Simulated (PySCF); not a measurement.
## Geometry relaxation of C₅H₁₅AlS

C₅H₁₅AlS, computed with PBE0-D3(BJ)/ma-def2-SVP geometry optimisation, gas phase (PySCF 2.14.0).

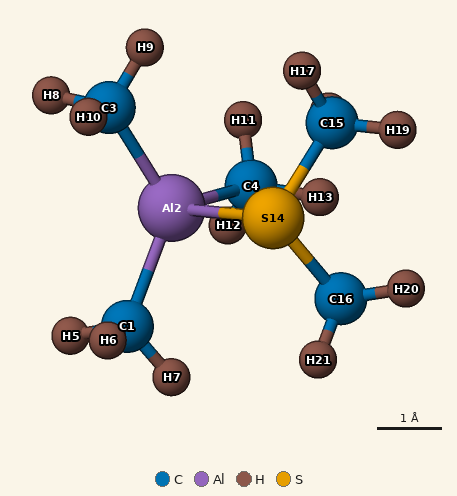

Fig. 1: The structure as given in the input (ball-and-stick view, seen at a tilt; atoms are numbered from 1 in the order of the input). Sticks mark near contacts.

### The input
```
{"job": {"xc": "PBE0", "basis": "ma-def2-SVP", "d3": "d3bj", "grid": 1, "kind": "geom"}, "charge": 0, "multiplicity": 1}
C     -1.491360     1.293799     0.208076
Al     0.082386     0.088895     0.489274
C      1.946622     0.707825     0.100229
C     -0.244175    -1.900560     0.469779
H     -1.664176     1.441421    -0.863959
H     -1.349927     2.297453     0.626081
H     -2.441380     0.922018     0.609499
H      2.108431     0.786377    -0.980659
H      2.740048     0.045044     0.466215
H      2.163683     1.703357     0.505406
H      0.654042    -2.408765     0.096741
H     -1.009116    -2.070878    -0.298188
H     -0.574492    -2.476260     1.341152
S      0.266371     0.639297     3.012317
C      1.401623    -0.726164     3.373040
C     -1.316373    -0.124037     3.454269
H      2.405468    -0.322606     3.292034
H      1.266028    -1.526793     2.651127
H      1.226105    -1.076618     4.385873
H     -1.235958    -0.560366     4.445282
H     -2.053575     0.671705     3.461603
H     -1.588729    -0.873222     2.715932
```

The first line tells a small driver script what to run in PySCF; the rest is the geometry in Å.

Machine: 1 CPU thread, shared host.

Launched with:
```bash
OMP_NUM_THREADS=1 python <driver script> task.json out
```

### Log
```
step   0  E = -839.38156155  max force = 0.010926
step   1  E = -839.38664693  max force = 0.005784
step   2  E = -839.38801208  max force = 0.002791
step   3  E = -839.38844224  max force = 0.002576
step   4  E = -839.38875662  max force = 0.001684
step   5  E = -839.38900930  max force = 0.001302
step   6  E = -839.38915760  max force = 0.000650
step   7  E = -839.38926230  max force = 0.000528
step   8  E = -839.38931391  max force = 0.000225
step   9  E = -839.38934704  max force = 0.000309
step  10  E = -839.38936778  max force = 0.000258
step  11  E = -839.38938273  max force = 0.000124
optimisation converged
```

### Trajectory as extended XYZ (Å, eV, eV/Å), 10 of the 12 frames kept, from step=0 to step=11
```
22
Properties=species:S:1:pos:R:3:forces:R:3 step=0 energy=-22840.73569
C    -1.4914    1.2938    0.2081    0.3502  -0.2596  -0.1245
Al    0.0824    0.0889    0.4893    0.0670   0.2532   0.5618
C     1.9466    0.7078    0.1002   -0.4207  -0.1168  -0.1173
C    -0.2442   -1.9006    0.4698    0.1768   0.4793  -0.2766
H    -1.6642    1.4414   -0.8640   -0.0714   0.0546  -0.3369
H    -1.3499    2.2974    0.6261    0.1653   0.2141   0.1126
H    -2.4414    0.9220    0.6095   -0.1511  -0.2296   0.1307
H     2.1084    0.7864   -0.9807    0.0625   0.0257  -0.3448
H     2.7401    0.0450    0.4662    0.0626  -0.2620   0.1326
H     2.1637    1.7034    0.5054   -0.0816   0.2519   0.1123
H     0.6540   -2.4088    0.0967    0.2511  -0.1006  -0.0499
H    -1.0091   -2.0709   -0.2982   -0.2531  -0.0702  -0.1927
H    -0.5745   -2.4763    1.3412   -0.1008   0.0882   0.3243
S     0.2664    0.6393    3.0123   -0.0840  -0.3645  -0.2819
C     1.4016   -0.7262    3.3730   -0.3360   0.4055  -0.0085
C    -1.3164   -0.1240    3.4543    0.4858   0.2219  -0.0512
H     2.4055   -0.3226    3.2920    0.4388   0.1302  -0.0297
H     1.2660   -1.5268    2.6511   -0.0193  -0.3551  -0.1990
H     1.2261   -1.0766    4.3859    0.0108  -0.1749   0.4148
H    -1.2360   -0.5604    4.4453   -0.0530  -0.1771   0.4165
H    -2.0536    0.6717    3.4616   -0.3455   0.3093   0.0029
H    -1.5887   -0.8732    2.7159   -0.1544  -0.3235  -0.1955
22
Properties=species:S:1:pos:R:3:forces:R:3 step=1 energy=-22840.87407
C    -1.4537    1.3235    0.1378   -0.0625  -0.0006  -0.0447
Al    0.0917    0.1272    0.4538    0.0429   0.1517   0.2974
C     1.9160    0.7668    0.0260    0.0473  -0.0114  -0.0589
C    -0.2256   -1.8371    0.4287   -0.0185  -0.0684  -0.1826
H    -1.6321    1.4811   -0.9410    0.0192  -0.0234  -0.0183
H    -1.3043    2.3288    0.5695    0.0235  -0.0120   0.0115
H    -2.4001    0.9264    0.5461    0.0202  -0.0066   0.0156
H     2.0802    0.8526   -1.0630   -0.0310  -0.0188  -0.0194
H     2.7039    0.0875    0.3977   -0.0200   0.0034   0.0162
H     2.1206    1.7683    0.4430   -0.0268  -0.0001   0.0129
H     0.6731   -2.3799    0.0877    0.0409  -0.0029   0.0465
H    -1.0060   -2.0532   -0.3237   -0.0300  -0.0122   0.0169
H    -0.5619   -2.3357    1.3556    0.0048   0.0967  -0.0056
S     0.2462    0.5350    2.9915   -0.0498  -0.2904  -0.0165
C     1.3955   -0.7925    3.4394    0.0107   0.0929  -0.0448
C    -1.3268   -0.1890    3.5249    0.0242   0.0999  -0.0441
H     2.4091   -0.3808    3.3432    0.0003  -0.0114  -0.0127
H     1.2852   -1.6509    2.7638   -0.0181  -0.0272   0.0098
H     1.2273   -1.1001    4.4806    0.0083   0.0469   0.0138
H    -1.2314   -0.5842    4.5455    0.0152   0.0440   0.0141
H    -2.0689    0.6205    3.5184   -0.0046  -0.0107  -0.0139
H    -1.6482   -0.9819    2.8370    0.0040  -0.0394   0.0068
22
Properties=species:S:1:pos:R:3:forces:R:3 step=2 energy=-22840.91122
C    -1.5401    1.3777    0.3442    0.0466   0.1073  -0.0445
Al    0.0836    0.2618    0.5150    0.0514  -0.1205  -0.0165
C     1.8693    0.9963    0.0864   -0.0143   0.0813  -0.0114
C    -0.1523   -1.6897    0.1850   -0.0257   0.0505   0.1435
H    -1.7455    1.5412   -0.7300   -0.0247   0.0037   0.0116
H    -1.4216    2.3811    0.7892   -0.0140  -0.0012   0.0066
H    -2.4548    0.9289    0.7674    0.0158  -0.0382   0.0096
H     2.0131    1.0574   -1.0074   -0.0024  -0.0124  -0.0048
H     2.6829    0.3538    0.4667    0.0051  -0.0033  -0.0014
H     2.0369    2.0134    0.4801   -0.0019  -0.0008   0.0103
H     0.7751   -2.1954   -0.1292    0.0586   0.0084   0.0122
H    -0.8928   -1.8605   -0.6134   -0.0441   0.0141  -0.0559
H    -0.5337   -2.2396    1.0640   -0.0246  -0.0539  -0.0097
S     0.2842    0.3422    3.0361   -0.0423  -0.0771  -0.0598
C     1.4202   -1.0148    3.3962    0.0090   0.0412   0.0707
C    -1.2904   -0.3804    3.5443    0.0143   0.0022   0.0761
H     2.4356   -0.6338    3.2238   -0.0005  -0.0110  -0.0261
H     1.2363   -1.8786    2.7442   -0.0311  -0.0096  -0.0310
H     1.3199   -1.3018    4.4529    0.0273   0.0080  -0.0202
H    -1.2175   -0.7200    4.5875   -0.0163   0.0199  -0.0162
H    -2.0444    0.4147    3.4771   -0.0001  -0.0018  -0.0286
H    -1.5787   -1.2143    2.8899    0.0137  -0.0068  -0.0145
22
Properties=species:S:1:pos:R:3:forces:R:3 step=4 energy=-22840.93148
C    -1.5253    1.4595    0.4608   -0.0057  -0.0328   0.0079
Al    0.0740    0.2928    0.5357    0.0001  -0.0122  -0.0079
C     1.8309    1.0703    0.0600   -0.0025  -0.0446   0.0123
C    -0.2057   -1.6409    0.1603   -0.0151  -0.0121  -0.0311
H    -1.7788    1.6725   -0.5936   -0.0020   0.0148   0.0087
H    -1.3733    2.4372    0.9501   -0.0011  -0.0017  -0.0027
H    -2.4243    0.9968    0.9042   -0.0074   0.0101  -0.0085
H     1.9392    1.1301   -1.0380    0.0014   0.0119   0.0071
H     2.6803    0.4622    0.4187    0.0066   0.0086  -0.0082
H     1.9651    2.0934    0.4501    0.0014   0.0030  -0.0020
H     0.7352   -2.1784   -0.0544   -0.0343   0.0178  -0.0005
H    -0.8478   -1.7479   -0.7338    0.0587  -0.0136   0.0011
H    -0.7241   -2.2033    0.9576   -0.0101   0.0164   0.0082
S     0.3399    0.2386    3.0313    0.0171   0.0866   0.0210
C     1.4473   -1.1551    3.3132   -0.0018  -0.0074  -0.0061
C    -1.2347   -0.4432    3.5813   -0.0022  -0.0197  -0.0097
H     2.4509   -0.8286    3.0100    0.0043  -0.0092  -0.0164
H     1.1472   -2.0233    2.7102   -0.0007   0.0016   0.0023
H     1.4592   -1.4077    4.3821    0.0095  -0.0133   0.0103
H    -1.1814   -0.6873    4.6508   -0.0069  -0.0068   0.0124
H    -1.9906    0.3372    3.4237   -0.0021   0.0016  -0.0050
H    -1.5026   -1.3322    2.9933   -0.0071   0.0011   0.0067
22
Properties=species:S:1:pos:R:3:forces:R:3 step=5 energy=-22840.93835
C    -1.5265    1.5147    0.5884   -0.0061   0.0051  -0.0334
Al    0.0444    0.3069    0.5366    0.0215  -0.0004   0.0584
C     1.8100    1.0403    0.0237   -0.0143   0.0499  -0.0101
C    -0.2930   -1.6033    0.1149   -0.0234  -0.0558   0.0276
H    -1.8182    1.8093   -0.4365    0.0148   0.0075   0.0220
H    -1.3317    2.4527    1.1389   -0.0113  -0.0254  -0.0154
H    -2.4198    1.0411    1.0330    0.0084   0.0152  -0.0049
H     1.8948    1.1221   -1.0755   -0.0074   0.0056   0.0220
H     2.6636    0.4196    0.3499   -0.0311   0.0008   0.0038
H     1.9625    2.0563    0.4290    0.0288  -0.0206  -0.0171
H     0.6334   -2.2011    0.0514   -0.0212   0.0090   0.0034
H    -0.7776   -1.6753   -0.8761    0.0231   0.0009  -0.0016
H    -0.9753   -2.1228    0.8127    0.0166   0.0293  -0.0107
S     0.4206    0.2087    3.0340   -0.0029   0.0241  -0.0670
C     1.4766   -1.2398    3.2205    0.0315  -0.0264  -0.0122
C    -1.1553   -0.4258    3.6355   -0.0325  -0.0243  -0.0228
H     2.4563   -0.9729    2.7999   -0.0202  -0.0140   0.0094
H     1.0632   -2.0924    2.6622    0.0221   0.0189   0.0244
H     1.5961   -1.4888    4.2842   -0.0069  -0.0050  -0.0085
H    -1.1080   -0.6014    4.7192    0.0056  -0.0062  -0.0102
H    -1.9092    0.3438    3.4206    0.0180  -0.0092   0.0245
H    -1.4246   -1.3501    3.1040   -0.0130   0.0209   0.0184
22
Properties=species:S:1:pos:R:3:forces:R:3 step=6 energy=-22840.94239
C    -1.5628    1.4617    0.5554    0.0112   0.0212   0.0012
Al    0.0307    0.2823    0.5362    0.0030   0.0254   0.0208
C     1.7666    1.0592   -0.0135    0.0214  -0.0334  -0.0048
C    -0.2650   -1.6470    0.1721   -0.0203  -0.0047  -0.0205
H    -1.8274    1.7652   -0.4737    0.0149   0.0006  -0.0016
H    -1.3822    2.3974    1.1144   -0.0171  -0.0083  -0.0100
H    -2.4672    0.9888    0.9752    0.0028  -0.0127   0.0098
H     1.8282    1.1471   -1.1132   -0.0095   0.0019   0.0013
H     2.6297    0.4403    0.2910   -0.0081   0.0117  -0.0055
H     1.9261    2.0726    0.3929   -0.0055  -0.0031   0.0037
H     0.6619   -2.2457    0.1705    0.0073   0.0005   0.0162
H    -0.6948   -1.7483   -0.8412   -0.0013  -0.0136  -0.0078
H    -0.9840   -2.1434    0.8486    0.0129   0.0185  -0.0045
S     0.4388    0.2381    3.0193   -0.0035  -0.0103   0.0109
C     1.4999   -1.2071    3.2249   -0.0121  -0.0055  -0.0241
C    -1.1327   -0.3848    3.6483   -0.0097  -0.0191  -0.0254
H     2.4743   -0.9505    2.7872   -0.0065   0.0018   0.0077
H     1.0802   -2.0694    2.6882    0.0101   0.0012   0.0124
H     1.6307   -1.4376    4.2912   -0.0096   0.0171   0.0002
H    -1.0693   -0.5607    4.7310    0.0134   0.0000  -0.0049
H    -1.8830    0.3913    3.4462    0.0104   0.0009   0.0168
H    -1.4204   -1.3064    3.1226   -0.0044   0.0099   0.0083
22
Properties=species:S:1:pos:R:3:forces:R:3 step=7 energy=-22840.94524
C    -1.5292    1.4775    0.4918    0.0069   0.0061  -0.0003
Al    0.0437    0.2721    0.5274   -0.0046  -0.0055   0.0138
C     1.8059    0.9918   -0.0136    0.0001  -0.0051  -0.0117
C    -0.2818   -1.6612    0.2050    0.0069   0.0146  -0.0256
H    -1.7648    1.7688   -0.5476    0.0039  -0.0054  -0.0053
H    -1.3562    2.4192    1.0416   -0.0001   0.0051   0.0035
H    -2.4470    1.0172    0.8971    0.0003  -0.0075   0.0035
H     1.8614    1.0860   -1.1131    0.0017  -0.0005  -0.0016
H     2.6493    0.3427    0.2806    0.0000  -0.0051  -0.0004
H     2.0025    1.9969    0.3967   -0.0050   0.0072   0.0067
H     0.6375   -2.2708    0.2303    0.0110  -0.0026   0.0153
H    -0.7047   -1.7911   -0.8078   -0.0091  -0.0038  -0.0003
H    -1.0093   -2.1255    0.8938   -0.0121  -0.0025  -0.0027
S     0.4090    0.2670    3.0148    0.0004  -0.0272   0.0268
C     1.4751   -1.1696    3.2550   -0.0185   0.0128  -0.0064
C    -1.1634   -0.3556    3.6437    0.0135   0.0151  -0.0161
H     2.4557   -0.9122    2.8332    0.0056   0.0058  -0.0002
H     1.0715   -2.0415    2.7230   -0.0035  -0.0125  -0.0021
H     1.5861   -1.3850    4.3266   -0.0025   0.0136   0.0043
H    -1.0862   -0.5583    4.7207    0.0067   0.0021   0.0028
H    -1.9063    0.4347    3.4735   -0.0019   0.0052   0.0043
H    -1.4696   -1.2605    3.1012    0.0000  -0.0098  -0.0083
22
Properties=species:S:1:pos:R:3:forces:R:3 step=9 energy=-22840.94754
C    -1.4572    1.5217    0.4483    0.0046   0.0037   0.0077
Al    0.0651    0.2559    0.5217   -0.0159   0.0014  -0.0051
C     1.8597    0.8915   -0.0169   -0.0022   0.0051  -0.0024
C    -0.3382   -1.6655    0.2225    0.0076  -0.0047   0.0116
H    -1.6649    1.8093   -0.5980   -0.0027  -0.0033  -0.0022
H    -1.2630    2.4624    0.9929    0.0030   0.0004  -0.0020
H    -2.3952    1.0940    0.8430   -0.0037   0.0026  -0.0005
H     1.9092    1.0017   -1.1154    0.0058   0.0000   0.0018
H     2.6718    0.1960    0.2585   -0.0009   0.0001   0.0009
H     2.1082    1.8793    0.4079    0.0009  -0.0021  -0.0014
H     0.5384   -2.3215    0.3633   -0.0064  -0.0062  -0.0050
H    -0.6650   -1.8123   -0.8230    0.0045   0.0041  -0.0028
H    -1.1568   -2.0621    0.8489    0.0009  -0.0008  -0.0006
S     0.4011    0.2827    3.0113    0.0051   0.0018  -0.0097
C     1.4318   -1.1708    3.2883    0.0052  -0.0036   0.0059
C    -1.1884   -0.2941    3.6368   -0.0024   0.0042   0.0079
H     2.4110   -0.9555    2.8399    0.0012  -0.0029   0.0010
H     0.9965   -2.0532    2.7993    0.0028   0.0037   0.0022
H     1.5567   -1.3444    4.3659   -0.0001  -0.0036   0.0001
H    -1.1119   -0.5063    4.7122   -0.0072  -0.0006   0.0007
H    -1.9071    0.5206    3.4776   -0.0006  -0.0008  -0.0057
H    -1.5234   -1.1861    3.0896    0.0003   0.0014  -0.0022
22
Properties=species:S:1:pos:R:3:forces:R:3 step=10 energy=-22840.94811
C    -1.4116    1.5509    0.4298   -0.0027  -0.0080   0.0026
Al    0.0758    0.2453    0.5177    0.0100  -0.0002  -0.0070
C     1.8878    0.8343   -0.0170   -0.0052   0.0119   0.0036
C    -0.3691   -1.6685    0.2293   -0.0087  -0.0031   0.0133
H    -1.6120    1.8294   -0.6205   -0.0013  -0.0004   0.0022
H    -1.1920    2.4931    0.9621    0.0036  -0.0031  -0.0036
H    -2.3607    1.1533    0.8296   -0.0029   0.0058   0.0000
H     1.9447    0.9479   -1.1146    0.0022  -0.0008  -0.0003
H     2.6818    0.1184    0.2587   -0.0018  -0.0014   0.0025
H     2.1586    1.8142    0.4128    0.0049  -0.0027  -0.0044
H     0.4819   -2.3478    0.4111   -0.0026  -0.0013  -0.0054
H    -0.6596   -1.8197   -0.8263    0.0048   0.0030  -0.0020
H    -1.2222   -2.0335    0.8283    0.0021  -0.0006   0.0001
S     0.4006    0.2868    3.0084   -0.0019   0.0080  -0.0043
C     1.4058   -1.1789    3.3129    0.0043  -0.0005  -0.0064
C    -1.2046   -0.2565    3.6240    0.0023  -0.0071   0.0073
H     2.3891   -0.9876    2.8623   -0.0001  -0.0043   0.0020
H     0.9569   -2.0624    2.8385    0.0021   0.0034   0.0006
H     1.5265   -1.3359    4.3935   -0.0025  -0.0037   0.0021
H    -1.1400   -0.4695    4.6999   -0.0066   0.0019   0.0020
H    -1.9059    0.5722    3.4593    0.0015   0.0004  -0.0071
H    -1.5531   -1.1423    3.0748   -0.0014   0.0026   0.0021
22
Properties=species:S:1:pos:R:3:forces:R:3 step=11 energy=-22840.94851
C    -1.3874    1.5624    0.4210   -0.0029  -0.0023  -0.0018
Al    0.0843    0.2399    0.5166    0.0030   0.0023  -0.0006
C     1.9042    0.8089   -0.0130   -0.0003   0.0007   0.0018
C    -0.3845   -1.6689    0.2321    0.0004  -0.0051   0.0046
H    -1.5890    1.8318   -0.6316   -0.0002   0.0005   0.0023
H    -1.1507    2.5073    0.9411    0.0003  -0.0017  -0.0027
H    -2.3408    1.1843    0.8294   -0.0001   0.0026   0.0007
H     1.9686    0.9190   -1.1106   -0.0007  -0.0017   0.0007
H     2.6887    0.0848    0.2688   -0.0023   0.0015   0.0007
H     2.1841    1.7867    0.4157    0.0025  -0.0008  -0.0021
H     0.4539   -2.3610    0.4238   -0.0017   0.0009  -0.0033
H    -0.6644   -1.8170   -0.8270    0.0017   0.0006   0.0004
H    -1.2498   -2.0205    0.8213    0.0012   0.0035   0.0011
S     0.3998    0.2885    3.0086   -0.0005   0.0055  -0.0033
C     1.3905   -1.1851    3.3232    0.0031  -0.0029  -0.0021
C    -1.2142   -0.2371    3.6170    0.0006  -0.0064   0.0035
H     2.3782   -1.0040    2.8781   -0.0015  -0.0014   0.0025
H     0.9370   -2.0661    2.8488    0.0000   0.0033  -0.0002
H     1.5034   -1.3403    4.4051   -0.0022  -0.0026  -0.0005
H    -1.1609   -0.4422    4.6951   -0.0018   0.0033  -0.0007
H    -1.9069    0.5960    3.4391    0.0023  -0.0010  -0.0036
H    -1.5657   -1.1240    3.0715   -0.0010   0.0008   0.0027
```

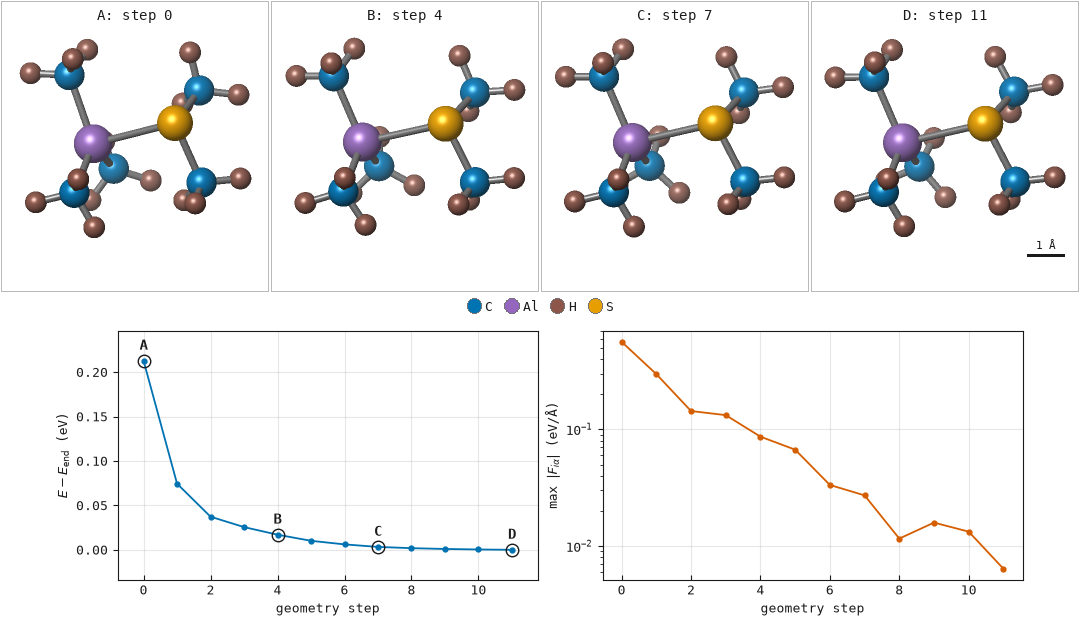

Fig. 2: Frames of the relaxation (ball-and-stick view, seen at a tilt) above the curves, on which the letters mark them (steps are counted from 0).

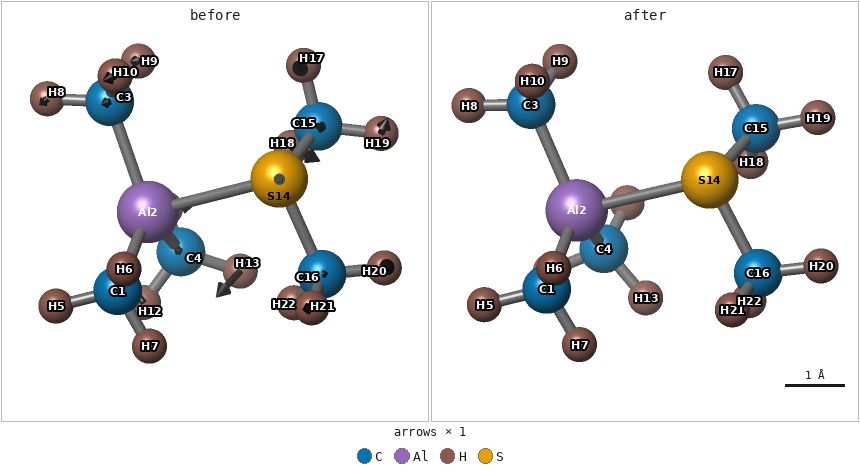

Fig. 3: Before (left) and after (right) the relaxation, at one scale (ball-and-stick view, seen at a tilt). The black arrows give the displacements, at true length. The atom that moves furthest after the best rigid fit is H12 (0.71 Å). By element the largest moves are H 0.71 Å, S 0.19 Å, C 0.19 Å, Al 0.06 Å. Among the contacts that change: Al2–S14 2.589 → 2.512 Å, Al2–C4 2.016 → 1.986 Å, Al2–C3 2.002 → 1.979 Å, C15–H17 1.085 → 1.098 Å. Among the angles that change: Al2–C4–H13 124.0° → 114.5°, Al2–S14–C15 94.5° → 103.1°, Al2–S14–C16 94.9° → 102.5°. Over 11 geometry steps the energy falls by 0.213 eV. The largest force component goes from 0.56 to 0.0064 eV/Å. (Atoms are counted from 1 in the order of the input.)

### Results in brief

- outcome: converged
- total energy: −839.389383 hartree
- dipole moment: 4.27 D
- point group: C1
- wall time: 4.9 min
- peak memory: 0.97 GiB

Hardware: one thread of Arm Neoverse V1. The machine was shared with other jobs.
